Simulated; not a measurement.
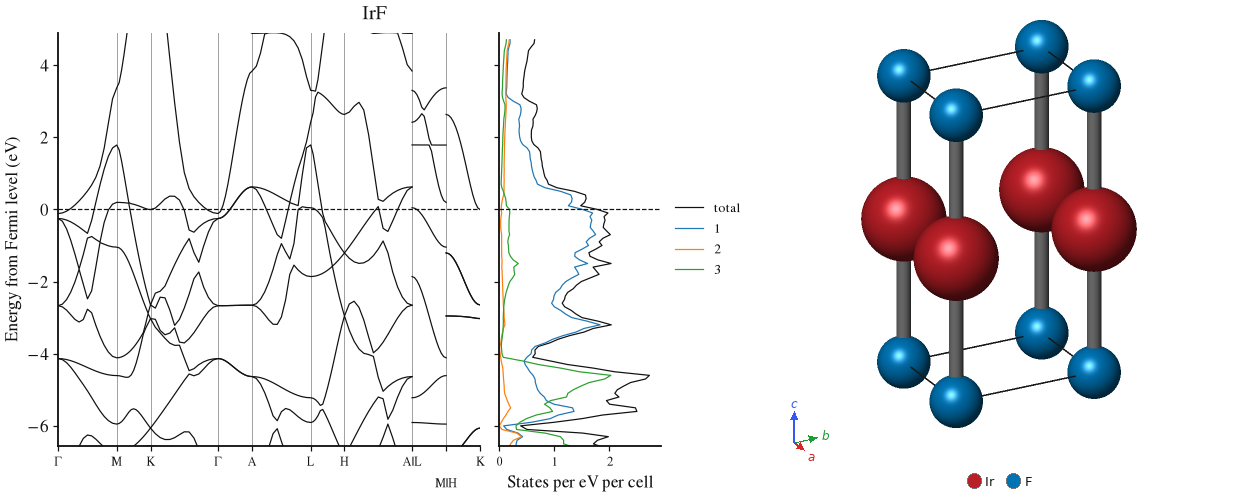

Band structure and density of states, beside the structure. Energies are counted from the Fermi level. The partial curves are projected on Löwdin-orthogonalised atomic shells.

System: IrF, space group P6/mmm, 2 atoms in the cell.

DFT PBE, scalar-relativistic, plane waves, PAW, no spin polarisation, 24×24×14 k mesh, 420 eV cutoff, Gaussian smearing of 0.1 eV.

### The numbered curves are projections. Which is which? The candidates: F 2p, Ir 5d, Ir 6s.

1 is Ir 5d; 2 is Ir 6s; 3 is F 2p.

### Does this material conduct, going by its bands?

A metal: bands cross the Fermi level along this path.

The structure is an invented one, so it need not be a known or stable phase. Spin-orbit coupling is left out, which matters for Ir.

Cost: the PBE single point behind this (2 atoms in its input) needed 31 s of wall time on one thread of Arm Neoverse V2, with a peak memory of 0.48 GiB. The host was shared with other jobs. The program was a development build.
